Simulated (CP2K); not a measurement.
# C2H4OS (SMILES CC(=O)S): PBE/def2-SVP

What is the vertical ionisation energy of C2H4OS at PBE/def2-SVP? 

The calculation is run with CP2K 2026.2.

**1. The system as given**

The species is C2H4OS (8 atoms), meant as a singlet with charge 0. As SMILES, `CC(=O)S`. Geometry: relaxed at PBE0-D4/def2-TZVP. This is one conformer, not always the lowest.

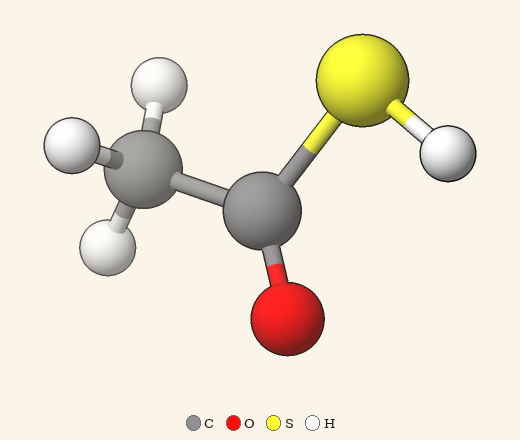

The structure, seen from a chosen angle (carbon grey, oxygen red, sulfur yellow, hydrogen white).

**2. The energy at PBE/def2-SVP**

calc.inp reads:

```
&GLOBAL
   PROJECT calc
   RUN_TYPE ENERGY
   PRINT_LEVEL MEDIUM
&END GLOBAL

&FORCE_EVAL
   METHOD Quickstep
   &DFT
      BASIS_SET_FILE_NAME ./def2_svp.basis
      POTENTIAL_FILE_NAME POTENTIAL
      &QS
         METHOD GAPW
         EPS_DEFAULT 1.0E-10
      &END QS
      # plane-wave cutoff in Ry
      &MGRID
         CUTOFF 280
         REL_CUTOFF 50
         NGRIDS 4
      &END MGRID
      # isolated system
      &POISSON
         PERIODIC NONE
         POISSON_SOLVER MULTIPOLE
      &END POISSON
      &SCF
         SCF_GUESS ATOMIC
         EPS_SCF 5.0E-07
         MAX_SCF 40
         &OT
            MINIMIZER DIIS
            PRECONDITIONER FULL_ALL
         &END OT
         &OUTER_SCF
            EPS_SCF 5.0E-07
            MAX_SCF 6
         &END OUTER_SCF
      &END SCF
      &XC
         &XC_FUNCTIONAL
            &GGA_X_PBE
            &END GGA_X_PBE
            &GGA_C_PBE
            &END GGA_C_PBE
         &END XC_FUNCTIONAL
      &END XC
      # extra output
      &PRINT
         &MOMENTS
            PERIODIC F
            REFERENCE COM
            MAX_MOMENT 1
         &END MOMENTS
         &MO_CUBES
            NLUMO 3
            NHOMO -1
            WRITE_CUBE F
         &END MO_CUBES
         &LOWDIN ON
         &END LOWDIN
         &HIRSHFELD OFF
         &END HIRSHFELD
      &END PRINT
   &END DFT
   &SUBSYS
      &CELL
         ABC 9 11.2 8.8
         PERIODIC NONE
      &END CELL
      &COORD
         C      4.372070     7.145855     4.332110
         C      4.641330     5.678675     4.156330
         O      5.517820     5.229765     3.476090
         S      3.482180     4.649955     5.051530
         H      5.290640     7.701625     4.148950
         H      3.978540     7.371295     5.323910
         H      3.624730     7.449755     3.593980
         H      3.994280     3.498375     4.588860
      &END COORD
      &KIND C
         BASIS_SET def2-SVP
         POTENTIAL ALL
         LEBEDEV_GRID 194
         RADIAL_GRID 100
      &END KIND
      &KIND O
         BASIS_SET def2-SVP
         POTENTIAL ALL
         LEBEDEV_GRID 194
         RADIAL_GRID 100
      &END KIND
      &KIND S
         BASIS_SET def2-SVP
         POTENTIAL ALL
         LEBEDEV_GRID 194
         RADIAL_GRID 100
      &END KIND
      &KIND H
         BASIS_SET def2-SVP
         POTENTIAL ALL
         LEBEDEV_GRID 194
         RADIAL_GRID 100
      &END KIND
   &END SUBSYS
&END FORCE_EVAL
```

Command:

```sh
OMP_NUM_THREADS=1 cp2k.psmp -i calc.inp -o calc.out
```

Output:

```text
CP2K| version string:                                       CP2K version 2026.2
[...]
 GLOBAL| Method name                                                        CP2K
[...]
 GLOBAL| Run type                                                         ENERGY
[...]
 DFT| Spin restricted Kohn-Sham (RKS) calculation                            RKS
 DFT| Multiplicity                                                             1
[...]
 DFT| Charge                                                                   0
[...]
 FUNCTIONAL| GGA_X_PBE:
[...]
 FUNCTIONAL| GGA_C_PBE:
[...]
 QS| Method:                                                                GAPW
[...]
 QS| Density cutoff [a.u.]:                                                140.0
[...]
 QS| Relative density cutoff [a.u.]:                                        25.0
[...]
                             - Atoms:                                          8
[...]
                             - Spherical basis functions:                     80
[...]
 Number of electrons:                                                         40
[...]
     1 OT DIIS     0.15E+00    0.7     0.36407366      -527.5723924531 -5.28E+02
[...]
     8 OT DIIS     0.15E+00    0.7     0.00000023      -551.4475216108 -2.78E-10
  *** SCF run converged in     8 steps ***
[...]
  Overlap energy of the core charge distribution:               0.00000563952714
  Self energy of the core charge distribution:               -308.72100143028860
  Core Hamiltonian energy:                                   -247.12066836155452
  Hartree energy:                                              86.56943904201053
  Exchange-correlation energy:                                -12.37300990453431
[...]
                     Mulliken Population Analysis
 #  Atom  Element  Kind  Atomic population                           Net charge
       1     C        1          5.982281                              0.017719
       2     C        1          6.091748                             -0.091748
       3     O        2          8.142030                             -0.142030
       4     S        3         16.047850                             -0.047850
       5     H        4          0.942355                              0.057645
       6     H        4          0.953554                              0.046446
       7     H        4          0.928537                              0.071463
       8     H        4          0.911645                              0.088355
 # Total charge                             40.000000                  0.000000
[...]
  Dipole moment [Debye]
    X= -0.9537260E+00 Y=  0.9276110E+00 Z=  0.5536178E+00  Total=      1.4410233
[...]
 WARNING : did not converge in ot_eigensolver
 number of iterations          299  exceeded maximum
 current gradient / target gradient   6.0310626876496607E-004  /    1.0000000000000001E-005
[...]
 HOMO - LUMO gap [eV] :    4.555871
 ENERGY| Total FORCE_EVAL ( QS ) energy [hartree]           -551.447521610808508
[...]
```

Wall time 38 s (1 thread of Intel Xeon 6975P-C (Granite Rapids), shared host); peak memory 0.57 GiB.

**3. The doublet cation at the same level**

molecule.xyz reads:

```xyz
8

C      0.009370     1.055190    -0.001860
C      0.278630    -0.411990    -0.177640
O      1.155120    -0.860900    -0.857880
S     -0.880520    -1.440710     0.717560
H      0.927940     1.610960    -0.185020
H     -0.384160     1.280630     0.989940
H     -0.737970     1.359090    -0.739990
H     -0.368420    -2.592290     0.254890
```

run.inp reads:

```
&FORCE_EVAL
  METHOD Quickstep
  &DFT
    BASIS_SET_FILE_NAME ./def2_svp.basis
    POTENTIAL_FILE_NAME POTENTIAL
    CHARGE 1
    MULTIPLICITY 2
    UKS T
    ! Quickstep
    &QS
      METHOD GAPW
      EPS_DEFAULT 1.0E-10
    &END QS
    ! plane-wave cutoff in Ry
    &MGRID
      CUTOFF 280
      REL_CUTOFF 50
      NGRIDS 4
    &END MGRID
    &POISSON
      PERIODIC NONE
      POISSON_SOLVER MULTIPOLE
    &END POISSON
    ! SCF settings
    &SCF
      SCF_GUESS ATOMIC
      EPS_SCF 1.0E-06
      MAX_SCF 50
      &OT
        MINIMIZER CG
        PRECONDITIONER FULL_ALL
      &END OT
      &OUTER_SCF
        EPS_SCF 1.0E-06
        MAX_SCF 10
      &END OUTER_SCF
    &END SCF
    ! functional
    &XC
      &XC_FUNCTIONAL
        &GGA_X_PBE
        &END GGA_X_PBE
        &GGA_C_PBE
        &END GGA_C_PBE
      &END XC_FUNCTIONAL
    &END XC
    &PRINT
      &MOMENTS
        PERIODIC F
        REFERENCE COM
        MAX_MOMENT 1
      &END MOMENTS
      &MO_CUBES
        NLUMO 5
        NHOMO -1
        WRITE_CUBE F
      &END MO_CUBES
      &LOWDIN ON
      &END LOWDIN
      &HIRSHFELD OFF
      &END HIRSHFELD
    &END PRINT
  &END DFT
  ! atoms, cell and kinds
  &SUBSYS
    &CELL
      ABC 9 11.2 8.8
      PERIODIC NONE
    &END CELL
    &TOPOLOGY
      COORD_FILE_NAME molecule.xyz
      COORD_FILE_FORMAT XYZ
      &CENTER_COORDINATES
      &END CENTER_COORDINATES
    &END TOPOLOGY
    &KIND C
      BASIS_SET def2-SVP
      POTENTIAL ALL
      LEBEDEV_GRID 194
      RADIAL_GRID 100
    &END KIND
    &KIND O
      BASIS_SET def2-SVP
      POTENTIAL ALL
      LEBEDEV_GRID 194
      RADIAL_GRID 100
    &END KIND
    &KIND S
      BASIS_SET def2-SVP
      POTENTIAL ALL
      LEBEDEV_GRID 194
      RADIAL_GRID 100
    &END KIND
    &KIND H
      BASIS_SET def2-SVP
      POTENTIAL ALL
      LEBEDEV_GRID 194
      RADIAL_GRID 100
    &END KIND
  &END SUBSYS
&END FORCE_EVAL

&GLOBAL
  PROJECT run
  RUN_TYPE ENERGY
  PRINT_LEVEL MEDIUM
&END GLOBAL
```

Command:

```sh
OMP_NUM_THREADS=1 cp2k.psmp -i run.inp > run.out 2>&1
```

Output, cut to the lines that bear on the results:

```text
CP2K| version string:                                       CP2K version 2026.2
[...]
 GLOBAL| Method name                                                        CP2K
[...]
 GLOBAL| Run type                                                         ENERGY
[...]
 DFT| Spin unrestricted (spin-polarized) Kohn-Sham calculation               UKS
 DFT| Multiplicity                                                             2
[...]
 DFT| Charge                                                                   1
[...]
 FUNCTIONAL| GGA_X_PBE:
[...]
 FUNCTIONAL| GGA_C_PBE:
[...]
 QS| Method:                                                                GAPW
[...]
 QS| Density cutoff [a.u.]:                                                140.0
[...]
 QS| Relative density cutoff [a.u.]:                                        25.0
[...]
                             - Atoms:                                          8
[...]
                             - Spherical basis functions:                     80
[...]
 Number of electrons:                                                         20
[...]
     1 OT CG       0.15E+00    1.4     0.22970291      -516.5957101520 -5.17E+02
[...]
    20 OT CG       0.26E+00    1.5     0.00000097      -551.0916562873 -1.20E-09
  *** SCF run converged in    20 steps ***
[...]
  Overlap energy of the core charge distribution:               0.00000563952714
  Self energy of the core charge distribution:               -308.72100143028860
  Core Hamiltonian energy:                                   -247.54017576666314
  Hartree energy:                                              87.01445049866365
  Exchange-correlation energy:                                -12.01208285772374
[...]
                     Mulliken Population Analysis
 #  Atom  Element  Kind  Atomic population (alpha,beta) Net charge  Spin moment
       1     C        1         3.041793     2.940499     0.017707     0.101294
       2     C        1         3.011497     3.058535    -0.070031    -0.047038
       3     O        2         4.225866     3.645870     0.128264     0.579996
       4     S        3         8.025278     7.656229     0.318493     0.369049
       5     H        4         0.428495     0.427753     0.143752     0.000742
[...]
  Dipole moment [Debye]
    X= -0.6728946E+00 Y=  0.7933196E+00 Z=  0.4538345E+00  Total=      1.1349489
[...]
 HOMO - LUMO gap [eV] :    0.087156
 ENERGY| Total FORCE_EVAL ( QS ) energy [hartree]           -551.091656287273850
[...]
```

Wall time 2.6 min (1 thread of Intel Xeon 6975P-C (Granite Rapids), shared host); peak memory 0.69 GiB.

**4. Results**

Level: PBE/def2-SVP.

| quantity | value |
| --- | --- |
| singlet C2H4OS: total energy | -551.44752 Eh |
| singlet C2H4OS: dipole moment | 1.44 D |
| singlet C2H4OS: HOMO energy | -5.96 eV |
| singlet C2H4OS: LUMO energy | -1.40 eV |
| singlet C2H4OS: HOMO–LUMO gap | 4.56 eV |
| doublet cation: total energy | -551.09166 Eh |
| doublet cation: HOMO energy (highest over α and β) | -13.37 eV |
| doublet cation: LUMO energy (lowest over α and β) | -13.28 eV |
| doublet cation: ⟨S²⟩ | 0.755 |
| vertical ionisation energy (to the doublet cation) | 9.684 eV |

What this shows: The vertical ionisation energy comes to 9.68 eV (934 kJ/mol). The negative HOMO energy of the first species, 5.96 eV, lies 3.73 eV below that difference.
